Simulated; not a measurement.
## Scatterers in a linear Te chain

Wanted: T(E), conductance and thermopower of the chain with each of a few defects.

Main program and level: unnamed code; DFT PBE, plane waves, PAW; relaxation of a chain's period, in the first sound run; inputs show where later runs differ.

## Step 1: Set-up

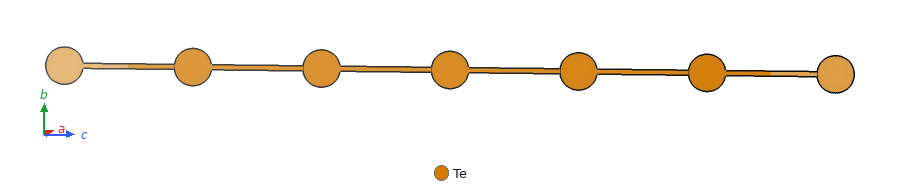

Start, viewed from the side, with the c axis across the page; tellurium orange. 1×1×4 cells are drawn. Some periodic images of atoms are drawn too.

The cell holds 1 atom: 1 Te. Its edges and angles: a = 7.500 Å, b = 7.500 Å, c = 2.567 Å, α = 90.0°, β = 90.0°, γ = 90.0°. Vacuum lies along a and b. The structure's axis is c.

## Step 2: The relaxed wire

Band widths follow the bond lengths, so the chain is relaxed first. The atoms and the third cell vector are free; the box across stays fixed as vacuum. Moments are seeded so that a magnetic state can form if it lies lower. A Fermi-Dirac smearing is set since the result may be a metal. The pressure printed is a third of the stress's trace over the whole box, vacuum included; only the stress along the axis is relaxed.

The input, input.yaml:

```yaml
crystal:
  lattice:
    - [7.5, 0.0, 0.0]
    - [0.0, 7.5, 0.0]
    - [0.0, 0.0, 2.5668]
  atoms:
    - { symbol: Te, position: [0.5, 0.5, 0.0], spin: 0.3 }
magnetization:
  spin_polarized: true
kpoints:
  mp_grid: { grid: [1, 1, 32] }
scf:
  occupations: { method: fermi_dirac, width: 0.05 }
hamiltonian:
  xc: pbe
relax:
  cell: { fix: [a, b, alpha, beta, gamma] }
  max_steps: 60
```

Launch:

```bash
> dft run input.yaml --threads 4 --pin off --max-ram 8192MiB --backend cpu --events-out ev --progress --plain --runs-dir out
```

Numbers of over 12 decimals in the logs are rounded to 6 here.

What it wrote:

```text
Engine: dft, x86_64-unknown-linux-gnu
Pseudopotentials: kind: paw
Pseudopotential: Te, paw, valence charge 16, recommended cutoff 420 eV (normal), Te.paw
Functional definition: PBE
  parameter kappa = 0.804
  parameter beta = 0.066725
  exchange = pbe_x(kappa = kappa, mu = beta*pi^2/3)
  correlation = pbe_c(beta = beta)
Crystal: 1 atoms, lattice volume = 144.383 Å³
Basis set: ecut = 420 eV, 2849 PW (Γ), exchange–correlation on 108×108×36 points (8 copies of the dense FFT grid, shifted against one another)
Bands: 13, of which v1, the nominal top of the filled ones, is band 8 counted from 1 (7 counted from 0)
Symmetry: 16 space group operations
Space group: P4/mmm (ITA 123), of the structure as read, at distance tolerance 5.2e-5 Å
Magnetic group: BNS 123.339 (UNI 999), of the structure as read, at distance tolerance 5.2e-5 Å
k-points: 17 of 32
Non-local potential: Te, projectors of the file, l = 0: 2, l = 1: 2, l = 2: 2, l = 3: 2
PAW form: soft (Blöchl's): semilocal exchange-correlation on the pseudo side does not see the compensation charge
PAW one-centre angular grid: Te, 590 points (default); XC on 64 Gauss nodes
Initial density: superposition of atomic densities (neutral atoms: chi_scale 0, normalization atom)
Starting moments: Σ|m| = 0.3 μB on 1 of 1 site
Initial wavefunctions: pseudopotential atomic-orbital guess
Functional: x = pbe(κ = 0.804, μ = 0.219515), c = pbe(β = 0.066725)
iter 1 solved again at ethr=1.43e-4 eV; its pass at ethr=3.10e-3 eV (dr2=2.30e-2 eV) is discarded
SCF iter   1: F=—  HF=-6979.100768 eV  |F-HF|=—  |Δ(HF+E_count)|=         —  Δρ=6.98e-3 (↑6.98e-3 ↓6.68e-3)  dr2=2.56e-2  dr2_m=5.82e-2  M=0.039 μB ∫|m|=0.039 μB  β_m=0.30  ethr=1.43e-4  ⟨swp⟩=1.6  Hψ=3747  notcnv=0
preconditioner: auto → Resta (q_TF=auto, 1.891 Å⁻¹)  ε∞=1.5  [insulator: Δε(μ)=0.305 eV  Ē_g=9.624 eV  σ=0.050 eV  W_gap=0.59  n_scr=20 (ndim 8)  ℏωp=7.0 eV  f_vac=0.655  D(μ)=0.84/eV (n_scr^D=4)  ε∞_Penn≈1.5  vacuum switching on, ρ_ref=6.7e-3 e/Å³]
spin=Collinear: Resta preconditioning applied to the charge; magnetization (m = ρ↑ − ρ↓) channel mixes plain (no charge-response kernel on spin).
SCF iter   2: F=—  HF=-6979.100864 eV  |F-HF|=—  |Δ(HF+E_count)|=   9.55e-5  Δρ=4.96e-3 (↑4.96e-3 ↓4.68e-3)  dr2=1.18e-2  dr2_m=2.90e-2  M=0.033 μB ∫|m|=0.033 μB  β_m=0.30  ethr=1.43e-4  ⟨swp⟩=2.0  Hψ=542  notcnv=0
SCF iter   3: F=—  HF=-6979.100476 eV  |F-HF|=—  |Δ(HF+E_count)|=   3.88e-4  Δρ=3.39e-3 (↑3.39e-3 ↓3.24e-3)  dr2=4.40e-4  dr2_m=1.45e-2  M=0.028 μB ∫|m|=0.028 μB  β_m=0.30  ethr=7.35e-5  ⟨swp⟩=2.3  Hψ=725  notcnv=0
SCF iter   4: F=—  HF=-6979.101676 eV  |F-HF|=—  |Δ(HF+E_count)|=   1.20e-3  Δρ=2.37e-3 (↑2.37e-3 ↓2.32e-3)  dr2=1.20e-4  dr2_m=7.26e-3  M=0.023 μB ∫|m|=0.023 μB  β_m=0.30  ethr=2.75e-6  ⟨swp⟩=2.1  Hψ=542  notcnv=0
SCF iter   5: F=—  HF=-6979.102363 eV  |F-HF|=—  |Δ(HF+E_count)|=   6.87e-4  Δρ=1.68e-3 (↑1.64e-3 ↓1.68e-3)  dr2=3.93e-6  dr2_m=3.65e-3  M=0.019 μB ∫|m|=0.019 μB  β_m=0.30  ethr=7.51e-7  ⟨swp⟩=1.9  Hψ=665  notcnv=0
SCF iter   6: F=—  HF=-6979.102724 eV  |F-HF|=—  |Δ(HF+E_count)|=   3.60e-4  Δρ=1.18e-3 (↑1.17e-3 ↓1.18e-3)  dr2=2.98e-7  dr2_m=1.84e-3  M=0.016 μB ∫|m|=0.016 μB  β_m=0.30  ethr=2.46e-8  ⟨swp⟩=2.4  Hψ=687  notcnv=0
SCF iter   7: F=—  HF=-6979.102919 eV  |F-HF|=—  |Δ(HF+E_count)|=   1.96e-4  Δρ=8.39e-4 (↑8.39e-4 ↓8.38e-4)  dr2=5.98e-8  dr2_m=9.30e-4  M=0.013 μB ∫|m|=0.013 μB  β_m=0.30  ethr=1.86e-9  ⟨swp⟩=2.5  Hψ=684  notcnv=0
Mixer restart at iter 7: flushing history
spin-set hold released at iteration 7 (site moments contracting): the magnetisation degrees of freedom join the quasi-Newton model from the next iteration; the mixer history was flushed
SCF iter   8: F=—  HF=-6979.103027 eV  |F-HF|=—  |Δ(HF+E_count)|=   1.08e-4  Δρ=5.98e-4 (↑5.98e-4 ↓5.98e-4)  dr2=2.98e-8  dr2_m=4.73e-4  M=0.011 μB ∫|m|=0.011 μB  β_m=0.65  ethr=3.74e-10  ⟨swp⟩=3.0  Hψ=816  notcnv=0
SCF iter   9: F=—  HF=-6979.103170 eV  |F-HF|=—  |Δ(HF+E_count)|=   1.43e-4  Δρ=4.30e-5 (↑4.30e-5 ↓4.30e-5)  dr2=7.14e-10  dr2_m=2.45e-6  M=0.003 μB ∫|m|=0.003 μB  β_m=0.82  ethr=1.86e-10  ⟨swp⟩=4.0  Hψ=922  notcnv=0
SCF iter  10: F=—  HF=-6979.103188 eV  |F-HF|=—  |Δ(HF+E_count)|=   1.73e-5  Δρ=2.13e-5 (↑2.13e-5 ↓2.12e-5)  dr2=3.88e-11  dr2_m=5.98e-7  M=0.002 μB ∫|m|=0.002 μB  β_m=0.91  ethr=4.46e-12  ⟨swp⟩=4.9  Hψ=1379  notcnv=0
SCF iter  11: F=—  HF=-6979.103190 eV  |F-HF|=—  |Δ(HF+E_count)|=   2.07e-6  Δρ=1.46e-6 (↑1.40e-6 ↓1.46e-6)  dr2=4.91e-11  dr2_m=2.70e-9  M=0.000 μB ∫|m|=0.000 μB  β_m=0.96  ethr=1.00e-12  ⟨swp⟩=5.0  Hψ=1385  notcnv=0
SCF iter  12: F=-6979.103190 eV  HF=-6979.103190 eV  |F-HF|=2.91e-11  |Δ(HF+E_count)|=   1.09e-8  Δρ=1.32e-7 (↑1.32e-7 ↓1.28e-7)  dr2=3.93e-11  dr2_m=1.44e-11  M=0.000 μB ∫|m|=0.000 μB  ethr=1.00e-12  ⟨swp⟩=4.0  Hψ=1197  notcnv=0
WARN: the starting moments were not kept: the SCF closed with an absolute magnetisation of 5.2e-6 μB, where they sum to 0.3 μB in size (1 site). That is at most 0.1 of that sum. Measured as dr2_m measures the in/out step, that magnetisation stands 3.4e-12 eV from none, at or under the dr2_threshold of 1.0e-7 eV: it is no larger than a step whose dr2_m would equal this threshold. The system may hold no moment; this SC [...]
SCF 1 converged in 12 iterations: F = -6979.103190 eV  dr2 = 3.93e-11
  greatest PAW one-centre occupation: 0.998 electrons in one spin orbital (limit 2), on the Te atom at site 0 (counted from 0), in its partial waves of l = 2
relax step   1: F+E_penalty+E_count = -6979.10318964 eV  Δ(F+E_penalty+E_count) = +0.000e0 eV  max|allowed force component| = 0.000e0 eV/Å  Δτ_max = 0.0000 Å  P = +2.470 GPa  Ω = 144.383 Å³  fix = [a, b, alpha, beta, gamma]  reactions: a +0.160, b +0.160 GPa  (12 SCF iters, dr2 threshold 1.00e-7 eV, accepted)
Crystal: 1 atoms, lattice volume = 151.421 Å³
Basis set: ecut = 420 eV, 3017 PW (Γ), exchange–correlation on 108×108×36 points (8 copies of the dense FFT grid, shifted against one another)
Initial density: handed on by an earlier stage of this run
Starting moments: Σ|m| = 0.3 μB on 1 of 1 site; this step starts from the density that it was given
Initial wavefunctions: those handed on with the density
iter 1 solved again at ethr=5.26e-5 eV; its pass at ethr=3.10e-3 eV (dr2=8.42e-3 eV) is discarded
SCF iter   1: F=—  HF=-6979.292162 eV  |F-HF|=—  |Δ(HF+E_count)|=         —  Δρ=9.85e-4 (↑7.13e-4 ↓9.85e-4)  dr2=8.82e-3  dr2_m=1.01e-4  M=-0.001 μB ∫|m|=0.002 μB  β_m=0.30  ethr=5.26e-5  ⟨swp⟩=1.9  Hψ=3629  notcnv=0
[...]
iter 5 did not close the SCF: its close was put off for a magnetic moment that had not settled (scf_convergence_deferred on its scf_iter line)
SCF iter   5: F=-6979.304686 eV  HF=-6979.304686 eV  |F-HF|=4.36e-9  |Δ(HF+E_count)|=   1.63e-7  Δρ=1.31e-6 (↑1.31e-6 ↓9.01e-7)  dr2=8.67e-9  dr2_m=7.80e-10  M=-0.000 μB ∫|m|=0.000 μB  β_m=0.77  ethr=5.24e-10  ⟨swp⟩=2.4  Hψ=1488  notcnv=0
iter 6 did not close the SCF: its close was put off for a magnetic moment that had not settled (scf_convergence_deferred on its scf_iter line)
SCF iter   6: F=-6979.304686 eV  HF=-6979.304686 eV  |F-HF|=1.62e-10  |Δ(HF+E_count)|=   1.55e-9  Δρ=3.06e-7 (↑3.06e-7 ↓2.50e-7)  dr2=4.70e-11  dr2_m=9.87e-11  M=-0.000 μB ∫|m|=0.000 μB  β_m=0.88  ethr=5.42e-11  ⟨swp⟩=2.0  Hψ=1369  notcnv=0
SCF iter   7: F=-6979.304686 eV  HF=-6979.304686 eV  |F-HF|=1.09e-11  |Δ(HF+E_count)|=  2.84e-10  Δρ=8.94e-8 (↑7.06e-8 ↓8.94e-8)  dr2=1.27e-12  dr2_m=8.69e-12  M=-0.000 μB ∫|m|=0.000 μB  ethr=1.00e-12  ⟨swp⟩=1.0  Hψ=1176  notcnv=0
the starting moments were not kept: the SCF closed with an absolute magnetisation of 7.5e-6 μB, where they sum to 0.3 μB in size (1 site). That is at most 0.1 of that sum. Measured as dr2_m measures the in/out step, that magnetisation stands 8.1e-12 eV from none, at or under the dr2_threshold of 1.0e-7 eV: it is no larger than a step whose dr2_m would equal this threshold.
SCF 3 converged in 7 iterations: F = -6979.304686 eV  dr2 = 1.27e-12
relax step   3: F+E_penalty+E_count = -6979.30468618 eV  Δ(F+E_penalty+E_count) = -1.618e-2 eV  max|allowed force component| = 0.000e0 eV/Å  Δτ_max = 0.0000 Å  P = +0.279 GPa  Ω = 153.754 Å³  energy of the carried Pulay correction = -3.881e-4 eV  fix = [a, b, alpha, beta, gamma]  reactions: a +0.163, b +0.163 GPa  (7 SCF iters, dr2 threshold 1.00e-7 eV, accepted)
[...]
relax step   4: F+E_penalty+E_count = -6979.30642268 eV  Δ(F+E_penalty+E_count) = -1.737e-3 eV  max|allowed force component| = 0.000e0 eV/Å  Δτ_max = 0.0000 Å  P = +0.118 GPa  Ω = 154.829 Å³  energy of the carried Pulay correction = -4.315e-4 eV  fix = [a, b, alpha, beta, gamma]  reactions: a +0.163, b +0.163 GPa  (7 SCF iters, dr2 threshold 1.00e-7 eV, accepted)
Basis set: ecut = 420 eV, 3089 PW (Γ), exchange–correlation on 108×108×40 points (8 copies of the dense FFT grid, shifted against one another)
Initial wavefunctions: pseudopotential atomic-orbital guess (no wavefunctions were taken with the density)
iter 1 solved again at ethr=9.52e-7 eV; its pass at ethr=3.10e-3 eV (dr2=1.52e-4 eV) is discarded
SCF iter   1: F=—  HF=-6979.305132 eV  |F-HF|=—  |Δ(HF+E_count)|=         —  Δρ=7.91e-5 (↑7.91e-5 ↓7.91e-5)  dr2=1.04e-6  dr2_m=2.63e-12  M=-0.000 μB ∫|m|=0.000 μB  β_m=0.30  ethr=9.52e-7  ⟨swp⟩=3.0  Hψ=4190  notcnv=0
preconditioner: auto → none  [insulator: Δε(μ)=0.204 eV  Ē_g=10.476 eV  σ=0.050 eV  W_gap=0.68  n_scr=12 (ndim 8)  ℏωp=7.3 eV  f_vac=0.663  D(μ)=1.15/eV (n_scr^D=4)  ε∞_Penn≈1.5]
SCF iter   2: F=—  HF=-6979.306071 eV  |F-HF|=—  |Δ(HF+E_count)|=   9.39e-4  Δρ=5.53e-5 (↑5.53e-5 ↓5.53e-5)  dr2=4.71e-7  dr2_m=1.82e-12  M=-0.000 μB ∫|m|=0.000 μB  β_m=0.57  ethr=6.50e-9  ⟨swp⟩=3.0  Hψ=747  notcnv=0
SCF iter   3: F=—  HF=-6979.306760 eV  |F-HF|=—  |Δ(HF+E_count)|=   6.89e-4  Δρ=6.16e-6 (↑6.16e-6 ↓6.16e-6)  dr2=1.40e-8  dr2_m=5.08e-13  M=-0.000 μB ∫|m|=0.000 μB  β_m=0.61  ethr=2.94e-9  ⟨swp⟩=2.2  Hψ=870  notcnv=0
SCF iter   4: F=—  HF=-6979.306766 eV  |F-HF|=—  |Δ(HF+E_count)|=   6.49e-6  Δρ=1.19e-6 (↑1.19e-6 ↓1.19e-6)  dr2=7.87e-10  dr2_m=2.21e-13  M=-0.000 μB ∫|m|=0.000 μB  β_m=0.66  ethr=8.76e-11  ⟨swp⟩=3.1  Hψ=804  notcnv=0
SCF iter   5: F=—  HF=-6979.306796 eV  |F-HF|=—  |Δ(HF+E_count)|=   3.01e-5  Δρ=2.03e-7 (↑1.96e-7 ↓2.03e-7)  dr2=5.94e-10  dr2_m=7.94e-14  M=-0.000 μB ∫|m|=0.000 μB  β_m=0.83  ethr=4.92e-12  ⟨swp⟩=3.2  Hψ=688  notcnv=0
SCF iter   6: F=—  HF=-6979.306796 eV  |F-HF|=—  |Δ(HF+E_count)|=   1.65e-8  Δρ=1.55e-7 (↑1.55e-7 ↓1.54e-7)  dr2=6.33e-10  dr2_m=2.27e-15  M=-0.000 μB ∫|m|=0.000 μB  β_m=0.66  ethr=3.71e-12  ⟨swp⟩=2.2  Hψ=568  notcnv=0
SCF iter   7: F=—  HF=-6979.306796 eV  |F-HF|=—  |Δ(HF+E_count)|=   2.13e-9  Δρ=4.73e-8 (↑4.73e-8 ↓4.55e-8)  dr2=5.69e-11  dr2_m=5.67e-15  M=-0.000 μB ∫|m|=0.000 μB  β_m=0.76  ethr=3.71e-12  ⟨swp⟩=2.0  Hψ=543  notcnv=0
SCF iter   8: F=-6979.306796 eV  HF=-6979.306796 eV  |F-HF|=0.00e0  |Δ(HF+E_count)|=  1.64e-11  Δρ=1.08e-8 (↑1.08e-8 ↓9.01e-9)  dr2=2.31e-12  dr2_m=3.38e-15  M=-0.000 μB ∫|m|=0.000 μB  ethr=1.00e-12  ⟨swp⟩=5.0  Hψ=1777  notcnv=0
the starting moments were not kept: the SCF closed with an absolute magnetisation of 1.6e-7 μB, where they sum to 0.3 μB in size (1 site). That is at most 0.1 of that sum. Measured as dr2_m measures the in/out step, that magnetisation stands 3.7e-15 eV from none, at or under the dr2_threshold of 1.0e-11 eV: it is no larger than a step whose dr2_m would equal this threshold.
SCF 5 converged in 8 iterations: F = -6979.306796 eV  dr2 = 2.31e-12
relax step   5: F+E_penalty+E_count = -6979.30679614 eV  Δ(F+E_penalty+E_count) = -3.735e-4 eV  max|allowed force component| = 0.000e0 eV/Å  Δτ_max = 0.0000 Å  P = +0.117 GPa  Ω = 154.829 Å³  fix = [a, b, alpha, beta, gamma]  reactions: a +0.162, b +0.162 GPa  stress off target by 2.77e-2 GPa on what of the cell is left free  SCF on the basis re-selected at this cell (its energy is not comparable with the rows above)  (8 SCF iters)
basis re-selected at this cell: Δ(F+E_penalty+E_count) = -3.735e-4 eV, ΔP = -0.001 GPa vs the last step (what re-selecting the basis moved, of the pressure what is left beyond the Pulay correction that the steps carried, after the strain that the cell walked since its last selection, with what the two solves' SCF thresholds leave and, on support functions, any second-order correction that the steps lacked; it is no measure of the basis error at this ecutwfc). The dense FFT grid was sized anew with the basis: this SCF ran on 54×54×20 points, the steps before it on 54×54×18, so part of this shift can come from that change (see relax.cell in the input reference). [rest of the remark cut]
SCF converged after 8 iterations
Magnetization: -0.0000 μB (8.0000 up, 8.0000 down)
Absolute magnetization: 0.0000 μB (∫|ρ↑−ρ↓|, with the PAW one-centre terms)
Spin contamination: 0.0000 ħ² per cell (⟨S²⟩ above its minimum at these occupations)
Per-site moments (μB) at R_I (Å): [(-8.051623073611172e-8, 1.135416)]
Free energy (F): -6979.306796 eV
Harris-Foulkes:  -6979.306796 eV  (|F-HF|=0.00e0)
Internal energy: -6979.297667 eV  (E = F + TS)
E sigma→0 (E₀):  -6979.302232 eV
Entropy (-TS):   -0.009129 eV (-9.129 meV/atom)
Fermi energy:    -2.186166 eV
--- Per-component energies (eV) ---
  E_band       = -431.600262
  E_kinetic    = 179.384714
  E_local      = -3171.790974  (includes V_loc(G=0)·N_el)
  E_nonlocal   = -310.261516
  E_hartree    = 1676.653052
  E_xc         = -123.077774
  E_vxc        = -102.387037  (∫ρ·V_xc dr)
  E_paw        = -4662.257691  (= ΣΔE_a)
  E_vpaw       = -379.851263  (= ΣTr[D̂ρ^β])
  E_aug_tail   = -0.000192  (compensation charges beyond the density's cutoff)
  E_ewald      = -567.947286
  E_smearing   = -0.009129  (= −TS)
  E_closure    = 0.000000  (closes the sum)
  Σ components = -6979.306796   (vs F -6979.306796, Δ=0.00e0)
--- Forces (eV/Å), atoms counted from 1 ---
  atom   1  Te     0.00000000     0.00000000     0.00000000
  max |Σ_I F_I| component: 0.00e0 eV/Å
--- Stress (GPa, compression-positive) ---
        0.161883       0.000000       0.000000
        0.000000       0.161883       0.000000
        0.000000       0.000000       0.027726
  P = ⅓ Tr σ = 0.1172 GPa (1.172 kbar)
--- Relaxed structure (4 steps of the walk, 4 accepted, 1 SCFs on fresh bases) ---
  F+E_penalty+E_count = -6979.30679614 eV   max|allowed force component| = 0.000e0 eV/Å   (the final SCF, on the basis selected at the relaxed cell)
  cell:  # Å, volume = 154.8295 Å³
    - [7.5, 0.0, 0.0]
    - [0.0, 7.5, 0.0]
    - [0.0, 0.0, 2.752524]
  atoms:
    - { symbol: Te, position: [0.5, 0.5, 0.0] }
```

Elapsed: 4.1 s, on 4 threads of Intel Xeon Platinum 8488C (Sapphire Rapids), shared host; peak memory 0.49 GiB.

The steps of the relaxation:

```csv
step,energy less that of the first step (eV),largest force component (eV/Å),pressure (GPa),volume (Å³)
1,0.0000,0.0000,2.47,144.38
2,-0.1853,0.0000,0.70,151.42
3,-0.2015,0.0000,0.28,153.75
4,-0.2032,0.0000,0.12,154.83
5*,-0.2036,0.0000,0.12,154.83
```

Relaxation steps marked * repeat the geometry before them on a plane-wave basis chosen anew for their cell, so energy and pressure can jump there.

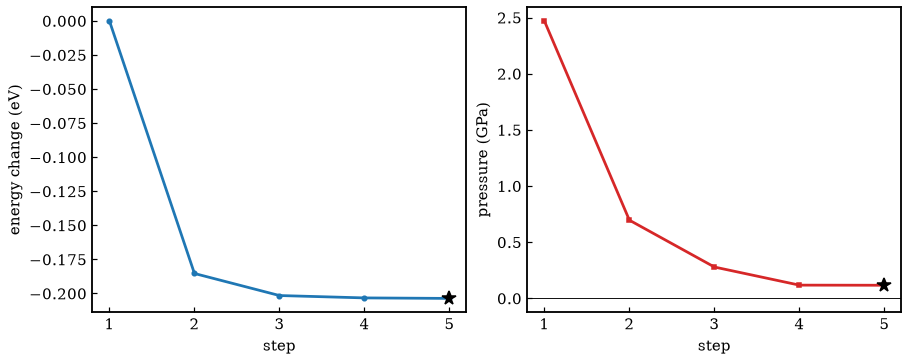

Energy and pressure along the relaxation. Stars mark steps on a basis chosen anew.

| cell as run | before | after | change |
| --- | --- | --- | --- |
| c (Å) | 2.567 | 2.753 | +7.2 % |

Final coordinates:

```xyz
1
Lattice="7.5000 0.0000 0.0000 0.0000 7.5000 0.0000 0.0000 0.0000 2.7525" Properties=species:S:1:pos:R:3
Te    3.7500    3.7500    0.0000
```

Numbers from this step:

```yaml
energy_at_zero_smearing: -6979.3022 eV
cell_length_along_the_wire: 2.753 Å
```

The cell's length comes to 2.753 Å with no moment.

[end of part 1 of 5]

[Logs are printed without paths, hosts, clocks, repeated set-up lines and the standing remarks that a program may print on its own settings, such as how far it seeks lower states.]

[Hosts, paths, dates, database ids (printed as entryN), source tags and the programs' standing remarks are cut or masked in the printed files.]
